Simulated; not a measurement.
# AlAs wire along [110], 2 atoms a period, H-terminated: bands by functional and under strain

What gap, if any, does the AlAs wire along [110], 2 atoms a period, H-terminated have, and how does it change with the functional and under strain?

Calculated with an electronic-structure code; DFT PBE, plane waves, PAW; relaxation of a wire's period, in the first sound run; inputs show where later runs differ.

## 1. The structure

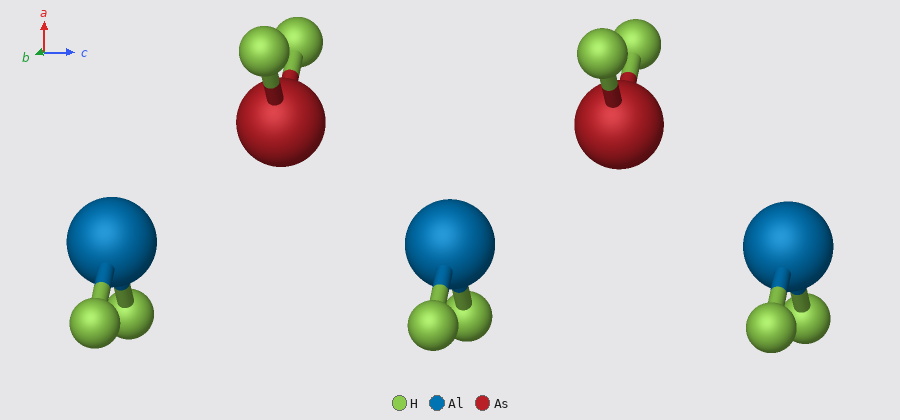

Start, viewed from the side, with the c axis across the page; hydrogen green, aluminium blue, arsenic red. 1×1×2 cells are drawn. Some periodic images of atoms are drawn too.

The cell holds 6 atoms: 4 H, 1 Al and 1 As. Its edges and angles: a = 10.034 Å, b = 9.364 Å, c = 4.052 Å, α = 90.0°, β = 90.0°, γ = 90.0°. Vacuum lies along a and b. The structure's axis is c.

## 2. Relaxing the period

Band widths follow the bond lengths, so the wire is relaxed first. The atoms and the third cell vector are free; the box across stays fixed as vacuum. A Fermi-Dirac smearing is set since the result may be a metal. The pressure printed is a third of the stress's trace over the whole box, vacuum included; only the stress along the axis is relaxed.

The input, input.yaml:

```yaml
crystal:
  lattice:
    - [10.034, 0.0, 0.0]
    - [0.0, 9.364, 0.0]
    - [0.0, 0.0, 4.0517218562]
  atoms:
    - { symbol: H, position: [0.338847917, 0.363092695, 0.0] }
    - { symbol: Al, position: [0.429184764, 0.499989282, 0.0] }
    - { symbol: As, position: [0.571949364, 0.499989282, 0.5] }
    - { symbol: H, position: [0.661135424, 0.364836601, 0.5] }
    - { symbol: H, position: [0.661135424, 0.635141962, 0.5] }
    - { symbol: H, position: [0.338847917, 0.636885868, 0.0] }
kpoints:
  mp_grid: { grid: [1, 1, 20] }
scf:
  occupations: { method: fermi_dirac, width: 0.05 }
hamiltonian:
  xc: pbe
relax:
  cell: { fix: [a, b, alpha, beta, gamma] }
  max_steps: 60
```

Launch:

```console
$ dft run input.yaml --threads 4 --pin off --max-ram 16384MiB --backend cpu --events-out ev --progress --plain --runs-dir out
```

Numbers of over 12 decimals in the logs are rounded to 6 here.

The log of the run:

```text
Engine: dft, x86_64-unknown-linux-gnu
Pseudopotentials: kind: paw
Pseudopotential: H, paw, valence charge 1, recommended cutoff 420 eV (normal), H.paw
Pseudopotential: Al, paw, valence charge 3, recommended cutoff 420 eV (normal), Al.paw
Pseudopotential: As, paw, valence charge 15, recommended cutoff 420 eV (normal), As.paw
Functional definition: PBE
  parameter kappa = 0.804
  parameter beta = 0.066725
  exchange = pbe_x(kappa = kappa, mu = beta*pi^2/3)
  correlation = pbe_c(beta = beta)
Crystal: 6 atoms, lattice volume = 380.693 Å³
Basis set: ecut = 420 eV, 7427 PW (Γ), exchange–correlation on 144×128×60 points (8 copies of the dense FFT grid, shifted against one another)
Bands: 17, of which v1, the nominal top of the filled ones, is band 11 counted from 1 (10 counted from 0)
Symmetry: 4 space group operations
Space group: Pmm2 (ITA 25), of the structure as read, at distance tolerance 7.2e-5 Å
k-points: 11 of 20
Non-local potential: H, projectors of the file, l = 0: 2, l = 1: 1
Non-local potential: Al, projectors of the file, l = 0: 2, l = 1: 2, l = 2: 1
Non-local potential: As, projectors of the file, l = 0: 2, l = 1: 2, l = 2: 3, l = 3: 1
PAW form: soft (Blöchl's): semilocal exchange-correlation on the pseudo side does not see the compensation charge
PAW one-centre angular grid: H, 110 points (default); XC on 64 Gauss nodes
PAW one-centre angular grid: Al, 110 points (default); XC on 64 Gauss nodes
PAW one-centre angular grid: As, 590 points (default); XC on 64 Gauss nodes
Initial density: superposition of atomic densities (neutral atoms: chi_scale 0, normalization atom), corrected by the library's trained network
Initial wavefunctions: pseudopotential atomic-orbital guess
Functional: x = pbe(κ = 0.804, μ = 0.219515), c = pbe(β = 0.066725)
SCF iter   1: F=—  HF=-5456.472514 eV  |F-HF|=—  |Δ(HF+E_count)|=         —  Δρ=2.12e-3  dr2=5.79e-2  ethr=1.77e-3  ⟨swp⟩=6.8  Hψ=1249  notcnv=0
preconditioner: auto → Resta (q_TF=auto, 1.696 Å⁻¹)  ε∞=1.5  [insulator: Δε(μ)=4.032 eV  Ē_g=9.327 eV  σ=0.050 eV  W_gap=1.00  n_scr=30 (ndim 8)  ℏωp=6.6 eV  f_vac=0.686  D(μ)=0.00/eV (n_scr^D=0)  ε∞_Penn≈1.5  vacuum switching on, ρ_ref=6.3e-3 e/Å³]
SCF iter   2: F=—  HF=-5456.458545 eV  |F-HF|=—  |Δ(HF+E_count)|=   1.40e-2  Δρ=6.21e-4  dr2=2.80e-3  ethr=2.63e-4  ⟨swp⟩=3.4  Hψ=408  notcnv=0  defer=13
SCF iter   3: F=—  HF=-5456.461051 eV  |F-HF|=—  |Δ(HF+E_count)|=   2.51e-3  Δρ=2.95e-4  dr2=4.91e-4  ethr=1.27e-5  ⟨swp⟩=2.5  Hψ=275  notcnv=0  defer=13
SCF iter   4: F=—  HF=-5456.462589 eV  |F-HF|=—  |Δ(HF+E_count)|=   1.54e-3  Δρ=4.93e-5  dr2=1.24e-5  ethr=2.23e-6  ⟨swp⟩=2.6  Hψ=290  notcnv=0  defer=13
SCF iter   5: F=—  HF=-5456.462647 eV  |F-HF|=—  |Δ(HF+E_count)|=   5.80e-5  Δρ=1.17e-5  dr2=4.93e-7  ethr=5.62e-8  ⟨swp⟩=2.0  Hψ=337  notcnv=0  defer=13
SCF iter   6: F=-5456.462648 eV  HF=-5456.462648 eV  |F-HF|=3.19e-8  |Δ(HF+E_count)|=   7.50e-7  Δρ=4.03e-6  dr2=7.00e-8  ethr=4.55e-10  ⟨swp⟩=5.0  Hψ=634  notcnv=0
SCF 1 converged in 6 iterations: F = -5456.462648 eV  dr2 = 7.00e-8
  greatest PAW one-centre occupation: 0.999 electrons in one spin orbital (limit 2), on the As atom at site 2 (counted from 0), in its partial waves of l = 2
relax step   1: F+E_penalty+E_count = -5456.46264798 eV  Δ(F+E_penalty+E_count) = +0.000e0 eV  max|allowed force component| = 7.659e-1 eV/Å  Δτ_max = 0.0000 Å  P = +0.077 GPa  Ω = 380.693 Å³  fix = [a, b, alpha, beta, gamma]  reactions: a -0.014, b -0.212 GPa  (6 SCF iters, dr2 threshold 1.00e-7 eV, accepted)
Crystal: 6 atoms, lattice volume = 385.423 Å³
Basis set: ecut = 420 eV, 7527 PW (Γ), exchange–correlation on 144×128×60 points (8 copies of the dense FFT grid, shifted against one another)
Initial density: handed on by an earlier stage of this run
Initial wavefunctions: those handed on with the density
iter 1 solved again at ethr=1.31e-3 eV; its pass at ethr=3.10e-3 eV (dr2=2.89e-1 eV) is discarded
SCF iter   1: F=—  HF=-5456.675608 eV  |F-HF|=—  |Δ(HF+E_count)|=         —  Δρ=7.83e-3  dr2=2.94e-1  ethr=1.31e-3  ⟨swp⟩=1.0  Hψ=1346  notcnv=0
preconditioner: auto → Resta (q_TF=auto, 1.693 Å⁻¹)  ε∞=1.5  [insulator: Δε(μ)=4.152 eV  Ē_g=9.325 eV  σ=0.050 eV  W_gap=1.00  n_scr=30 (ndim 8)  ℏωp=6.6 eV  f_vac=0.691  D(μ)=0.00/eV (n_scr^D=0)  ε∞_Penn≈1.5  vacuum switching on, ρ_ref=6.3e-3 e/Å³]
SCF iter   2: F=—  HF=-5456.600931 eV  |F-HF|=—  |Δ(HF+E_count)|=   7.47e-2  Δρ=3.64e-3  dr2=3.35e-2  ethr=1.31e-3  ⟨swp⟩=3.2  Hψ=352  notcnv=0
SCF iter   3: F=—  HF=-5456.599029 eV  |F-HF|=—  |Δ(HF+E_count)|=   1.90e-3  Δρ=1.06e-3  dr2=2.81e-3  ethr=1.52e-4  ⟨swp⟩=2.5  Hψ=364  notcnv=0  defer=16
SCF iter   4: F=—  HF=-5456.599456 eV  |F-HF|=—  |Δ(HF+E_count)|=   4.27e-4  Δρ=2.14e-4  dr2=1.38e-4  ethr=1.28e-5  ⟨swp⟩=2.1  Hψ=226  notcnv=0  defer=16
SCF iter   5: F=—  HF=-5456.599517 eV  |F-HF|=—  |Δ(HF+E_count)|=   6.01e-5  Δρ=3.37e-5  dr2=4.45e-6  ethr=6.29e-7  ⟨swp⟩=2.5  Hψ=262  notcnv=0  defer=16
SCF iter   6: F=-5456.599518 eV  HF=-5456.599519 eV  |F-HF|=4.22e-7  |Δ(HF+E_count)|=   1.99e-6  Δρ=8.37e-6  dr2=3.92e-7  ethr=2.73e-9  ⟨swp⟩=5.0  Hψ=654  notcnv=0
SCF 2 converged in 6 iterations: F = -5456.599518 eV  dr2 = 3.92e-7
relax step   2: F+E_penalty+E_count = -5456.59951813 eV  Δ(F+E_penalty+E_count) = -1.369e-1 eV  max|allowed force component| = 9.559e-1 eV/Å  Δτ_max = 0.1879 Å  P = -0.127 GPa  Ω = 385.423 Å³  energy of the carried Pulay correction = -6.933e-4 eV  fix = [a, b, alpha, beta, gamma]  reactions: a -0.496, b -0.268 GPa  (6 SCF iters, dr2 threshold 6.00e-7 eV, accepted)
Crystal: 6 atoms, lattice volume = 388.750 Å³
Basis set: ecut = 420 eV, 7551 PW (Γ), exchange–correlation on 144×128×60 points (8 copies of the dense FFT grid, shifted against one another)
iter 1 solved again at ethr=1.15e-4 eV; its pass at ethr=3.10e-3 eV (dr2=2.53e-2 eV) is discarded
SCF iter   1: F=—  HF=-5456.660943 eV  |F-HF|=—  |Δ(HF+E_count)|=         —  Δρ=2.69e-3  dr2=2.61e-2  ethr=1.15e-4  ⟨swp⟩=1.0  Hψ=1240  notcnv=0
preconditioner: auto → Resta (q_TF=auto, 1.691 Å⁻¹)  ε∞=1.5  [insulator: Δε(μ)=4.041 eV  Ē_g=9.417 eV  σ=0.050 eV  W_gap=1.00  n_scr=30 (ndim 8)  ℏωp=6.5 eV  f_vac=0.693  D(μ)=0.00/eV (n_scr^D=0)  ε∞_Penn≈1.5  vacuum switching on, ρ_ref=6.4e-3 e/Å³]
SCF iter   2: F=—  HF=-5456.656182 eV  |F-HF|=—  |Δ(HF+E_count)|=   4.76e-3  Δρ=1.32e-3  dr2=3.94e-3  ethr=1.15e-4  ⟨swp⟩=2.2  Hψ=282  notcnv=0
SCF iter   3: F=—  HF=-5456.656304 eV  |F-HF|=—  |Δ(HF+E_count)|=   1.22e-4  Δρ=3.15e-4  dr2=3.13e-4  ethr=1.79e-5  ⟨swp⟩=2.5  Hψ=242  notcnv=0
SCF iter   4: F=—  HF=-5456.656340 eV  |F-HF|=—  |Δ(HF+E_count)|=   3.63e-5  Δρ=5.18e-5  dr2=1.18e-5  ethr=1.42e-6  ⟨swp⟩=2.0  Hψ=227  notcnv=0
SCF iter   5: F=-5456.656345 eV  HF=-5456.656345 eV  |F-HF|=7.24e-8  |Δ(HF+E_count)|=   4.33e-6  Δρ=6.72e-6  dr2=1.58e-7  ethr=2.73e-9  ⟨swp⟩=3.9  Hψ=729  notcnv=0
SCF 3 converged in 5 iterations: F = -5456.656345 eV  dr2 = 1.58e-7
relax step   3: F+E_penalty+E_count = -5456.65634455 eV  Δ(F+E_penalty+E_count) = -5.683e-2 eV  max|allowed force component| = 6.086e-2 eV/Å  Δτ_max = 0.0781 Å  P = +0.123 GPa  Ω = 388.750 Å³  energy of the carried Pulay correction = -1.176e-3 eV  fix = [a, b, alpha, beta, gamma]  reactions: a +0.035, b +0.088 GPa  (5 SCF iters, dr2 threshold 6.00e-7 eV, accepted)
[...]
relax step   4: F+E_penalty+E_count = -5456.65942698 eV  Δ(F+E_penalty+E_count) = -3.082e-3 eV  max|allowed force component| = 2.344e-2 eV/Å  Δτ_max = 0.0079 Å  P = +0.046 GPa  Ω = 391.514 Å³  energy of the carried Pulay correction = -1.574e-3 eV  fix = [a, b, alpha, beta, gamma]  reactions: a -0.003, b +0.019 GPa  (5 SCF iters, dr2 threshold 2.32e-7 eV, accepted)
[...]
relax step   5: F+E_penalty+E_count = -5456.66033444 eV  Δ(F+E_penalty+E_count) = -9.075e-4 eV  max|allowed force component| = 2.320e-2 eV/Å  Δτ_max = 0.0121 Å  P = +0.003 GPa  Ω = 395.431 Å³  energy of the carried Pulay correction = -2.132e-3 eV  fix = [a, b, alpha, beta, gamma]  reactions: a -0.001, b -0.011 GPa  (6 SCF iters, dr2 threshold 3.76e-8 eV, accepted)
[...]
relax step   6: F+E_penalty+E_count = -5456.66031301 eV  Δ(F+E_penalty+E_count) = +2.143e-5 eV  max|allowed force component| = 2.685e-2 eV/Å  Δτ_max = 0.0068 Å  P = -0.015 GPa  Ω = 395.760 Å³  energy of the carried Pulay correction = -2.179e-3 eV  fix = [a, b, alpha, beta, gamma]  reactions: a -0.035, b +0.012 GPa  (5 SCF iters, dr2 threshold 3.36e-8 eV, accepted)
[...]
relax step   7: F+E_penalty+E_count = -5456.66040596 eV  Δ(F+E_penalty+E_count) = -9.295e-5 eV  max|allowed force component| = 4.214e-4 eV/Å  Δτ_max = 0.0025 Å  P = -0.003 GPa  Ω = 395.638 Å³  energy of the carried Pulay correction = -2.162e-3 eV  fix = [a, b, alpha, beta, gamma]  reactions: a -0.019, b +0.010 GPa  (4 SCF iters, dr2 threshold 4.51e-8 eV, accepted)
Initial wavefunctions: pseudopotential atomic-orbital guess (no wavefunctions were taken with the density)
iter 1 solved again at ethr=1.51e-7 eV; its pass at ethr=3.10e-3 eV (dr2=3.31e-5 eV) is discarded
SCF iter   1: F=—  HF=-5456.661160 eV  |F-HF|=—  |Δ(HF+E_count)|=         —  Δρ=9.45e-5  dr2=1.93e-6  ethr=1.51e-7  ⟨swp⟩=3.0  Hψ=1700  notcnv=0
preconditioner: auto → Resta (q_TF=auto, 1.686 Å⁻¹)  ε∞=1.5  [insulator: Δε(μ)=3.979 eV  Ē_g=9.350 eV  σ=0.050 eV  W_gap=1.00  n_scr=30 (ndim 8)  ℏωp=6.5 eV  f_vac=0.694  D(μ)=0.00/eV (n_scr^D=0)  ε∞_Penn≈1.5  vacuum switching on, ρ_ref=6.3e-3 e/Å³]
SCF iter   2: F=—  HF=-5456.662537 eV  |F-HF|=—  |Δ(HF+E_count)|=   1.38e-3  Δρ=4.77e-5  dr2=4.79e-7  ethr=8.77e-9  ⟨swp⟩=2.0  Hψ=258  notcnv=0
SCF iter   3: F=—  HF=-5456.663216 eV  |F-HF|=—  |Δ(HF+E_count)|=   6.79e-4  Δρ=4.81e-6  dr2=3.68e-8  ethr=2.18e-9  ⟨swp⟩=2.1  Hψ=260  notcnv=0
SCF iter   4: F=—  HF=-5456.663224 eV  |F-HF|=—  |Δ(HF+E_count)|=   7.46e-6  Δρ=1.07e-6  dr2=4.04e-9  ethr=1.67e-10  ⟨swp⟩=2.0  Hψ=308  notcnv=0
SCF iter   5: F=—  HF=-5456.663224 eV  |F-HF|=—  |Δ(HF+E_count)|=   3.56e-7  Δρ=2.92e-7  dr2=3.04e-10  ethr=1.84e-11  ⟨swp⟩=2.0  Hψ=252  notcnv=0
SCF iter   6: F=-5456.663224 eV  HF=-5456.663224 eV  |F-HF|=1.12e-9  |Δ(HF+E_count)|=  9.78e-10  Δρ=6.02e-8  dr2=1.36e-11  ethr=1.00e-12  ⟨swp⟩=5.0  Hψ=593  notcnv=0
SCF 8 converged in 6 iterations: F = -5456.663224 eV  dr2 = 1.36e-11
relax step   8: F+E_penalty+E_count = -5456.66322387 eV  Δ(F+E_penalty+E_count) = -2.818e-3 eV  max|allowed force component| = 7.145e-4 eV/Å  Δτ_max = 0.0000 Å  P = +0.003 GPa  Ω = 395.638 Å³  fix = [a, b, alpha, beta, gamma]  reactions: a -0.016, b +0.013 GPa  stress off target by 1.35e-2 GPa on what of the cell is left free  SCF on the basis re-selected at this cell (its energy is not comparable with the rows above)  (6 SCF iters)
basis re-selected at this cell: Δ(F+E_penalty+E_count) = -2.818e-3 eV, ΔP = +0.007 GPa vs the last step (what re-selecting the basis moved, of the pressure what is left beyond the Pulay correction that the steps carried, after the strain that the cell walked since its last selection, with what the two solves' SCF thresholds leave and, on support functions, any second-order correction that the steps lacked; it is no m [...]
SCF converged after 6 iterations
Free energy (F): -5456.663224 eV
Harris-Foulkes:  -5456.663224 eV  (|F-HF|=1.12e-9)
Internal energy: -5456.663224 eV  (E = F + TS)
E sigma→0 (E₀):  -5456.663224 eV
Fermi energy:    -2.857627 eV
--- Per-component energies (eV) ---
  E_band       = -487.332735
  E_kinetic    = 176.774077
  E_local      = -4704.363987  (includes V_loc(G=0)·N_el)
  E_nonlocal   = -652.994540
  E_hartree    = 2310.087685
  E_xc         = -152.363622
  E_vxc        = -151.036098  (∫ρ·V_xc dr)
  E_paw        = -2305.768767  (= ΣΔE_a)
  E_vpaw       = 224.117248  (= ΣTr[D̂ρ^β])
  E_aug_tail   = -0.004744  (compensation charges beyond the density's cutoff)
  E_ewald      = -128.029326
  E_smearing   = -0.000000  (= −TS)
  E_closure    = -0.000000  (closes the sum)
  Σ components = -5456.663224   (vs F -5456.663224, Δ=0.00e0)
--- Forces (eV/Å), atoms counted from 1 ---
  atom   1  H      0.00036615     0.00046534     0.00000000
  atom   2  Al     0.00026437    -0.00000000     0.00000000
  atom   3  As     0.00038078     0.00000000     0.00000000
  atom   4  H     -0.00068811     0.00071445    -0.00000000
  atom   5  H     -0.00068811    -0.00071445    -0.00000000
  atom   6  H      0.00036615    -0.00046534     0.00000000
  max |Σ_I F_I| component: 1.22e-6 eV/Å
--- Stress (GPa, compression-positive) ---
       -0.016018      -0.000000      -0.000000
       -0.000000       0.012698      -0.000000
       -0.000000      -0.000000       0.013515
  P = ⅓ Tr σ = 0.0034 GPa (0.034 kbar)
--- Relaxed structure (7 steps of the walk, 7 accepted, 1 SCFs on fresh bases) ---
  F+E_penalty+E_count = -5456.66322387 eV   max|allowed force component| = 7.145e-4 eV/Å   (the final SCF, on the basis selected at the relaxed cell)
  cell:  # Å, volume = 395.6377 Å³
    - [10.034, 0, 0]
    - [0, 9.364, 0]
    - [0, 0, 4.210776]
  atoms:
    - { symbol: H, position: [0.348032, 0.349565, 0.0] }
    - { symbol: Al, position: [0.422466, 0.499989, 0] }
    - { symbol: As, position: [0.561290, 0.499989, 0.500000] }
    - { symbol: H, position: [0.660640, 0.378138, 0.500000] }
    - { symbol: H, position: [0.660640, 0.621841, 0.500000] }
    - { symbol: H, position: [0.348032, 0.650413, 0] }
```

It took 14 s on 4 threads of Intel Xeon Platinum 8488C (Sapphire Rapids), shared host; peak memory 0.64 GiB.

Relaxation path:

| step | energy less that of the first step (eV) | largest force component (eV/Å) | pressure (GPa) | volume (Å³) |
| --- | --- | --- | --- | --- |
| 1 | 0.0000 | 0.7659 | 0.08 | 380.69 |
| 2 | -0.1369 | 0.9559 | -0.13 | 385.42 |
| 3 | -0.1937 | 0.0609 | 0.12 | 388.75 |
| 4 | -0.1968 | 0.0234 | 0.05 | 391.51 |
| 5 | -0.1977 | 0.0232 | 0.00 | 395.43 |
| 6 | -0.1977 | 0.0268 | -0.02 | 395.76 |
| 7 | -0.1978 | 0.0004 | 0.00 | 395.64 |
| 8* | -0.2006 | 0.0007 | 0.00 | 395.64 |

Relaxation steps marked * repeat the geometry before them on a plane-wave basis chosen anew for their cell, so energy and pressure can jump there.

The run keeps the 4 symmetry operations that it works with, so distortions that break them were not tested.

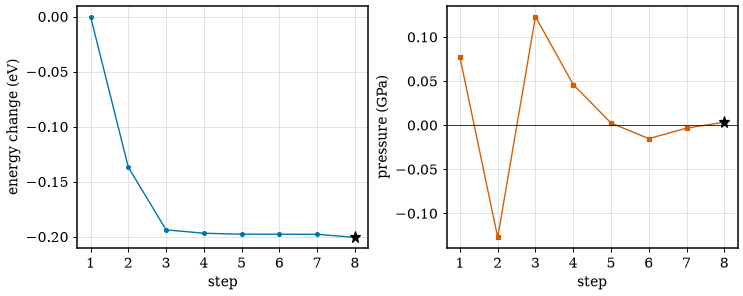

Energy and pressure along the relaxation. Stars mark steps on a basis chosen anew.

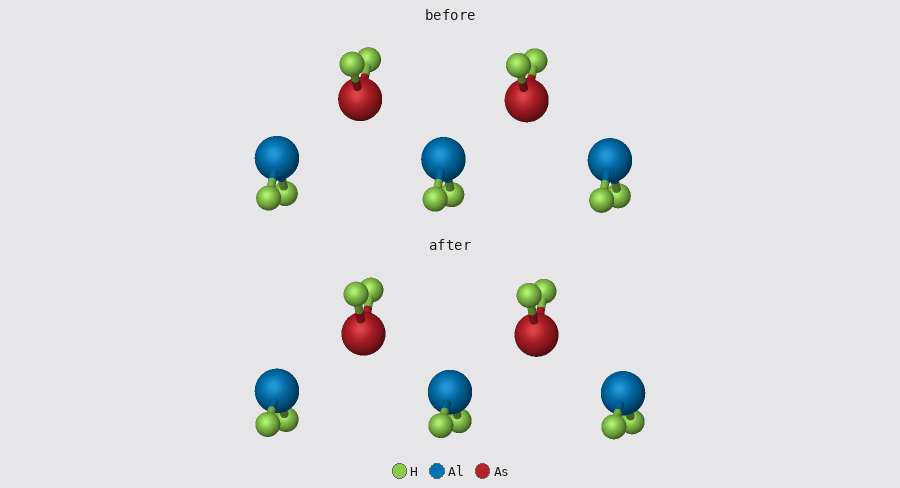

The structure before and after the relaxation, drawn at the same scale.

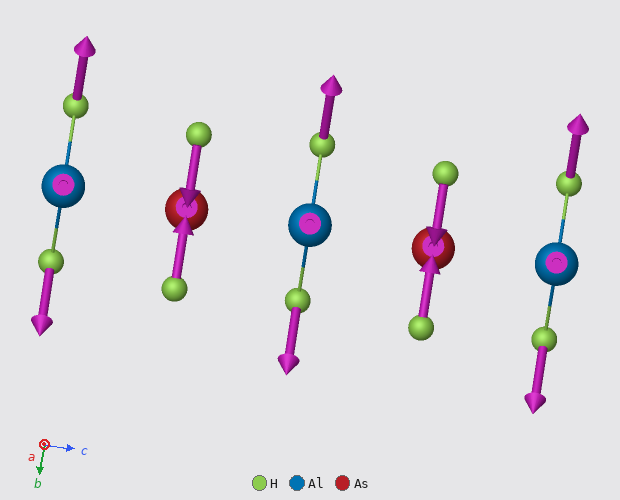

Displacements in the relaxation, exaggerated, measured against the changing cell; the longest in the cell stands for 0.16 Å. 1×1×2 cells are drawn. Some periodic images of atoms are drawn too.

| cell as run | before | after | change |
| --- | --- | --- | --- |
| c (Å) | 4.052 | 4.211 | +3.9 % |

The atoms that moved most (Å, along periodic axes as changes of fractional coordinates times the final cell, across vacuum about the mean position):

| atom | dx | dy | dz | length |
| --- | --- | --- | --- | --- |
| H6 | 0.092 | 0.127 | 0.000 | 0.157 |
| H1 | 0.092 | -0.127 | 0.000 | 0.157 |
| H4 | -0.005 | 0.125 | 0.000 | 0.125 |
| H5 | -0.005 | -0.125 | 0.000 | 0.125 |
| As3 | -0.107 | 0.000 | 0.000 | 0.107 |
| Al2 | -0.067 | 0.000 | 0.000 | 0.067 |

The relaxed structure:

```cif
data_structure
_symmetry_space_group_name_H-M 'P 1'
_symmetry_Int_Tables_number 1
_cell_length_a 10.0340
_cell_length_b 9.3640
_cell_length_c 4.2108
_cell_angle_alpha 90.000
_cell_angle_beta 90.000
_cell_angle_gamma 90.000
_cell_volume 395.64
loop_
_atom_site_label
_atom_site_type_symbol
_atom_site_fract_x
_atom_site_fract_y
_atom_site_fract_z
_atom_site_occupancy
H1 H 0.34803 0.34957 0.00000 1
Al2 Al 0.42247 0.49999 0.00000 1
As3 As 0.56129 0.49999 0.50000 1
H4 H 0.66064 0.37814 0.50000 1
H5 H 0.66064 0.62184 0.50000 1
H6 H 0.34803 0.65041 0.00000 1
```

Numbers from this step:

| Item | Value |
| --- | --- |
| cell length along the wire | 4.211 Å |

The cell's length comes to 4.211 Å with spin left out.

(Part 1 of 3 ends here.)

[Logs are printed without paths, hosts, clocks, repeated set-up lines and the standing remarks that a program may print on its own settings, such as how far it seeks lower states.]

[Hosts, paths, dates, database ids (printed as entryN), source tags and the programs' standing remarks are cut or masked in the printed files.]
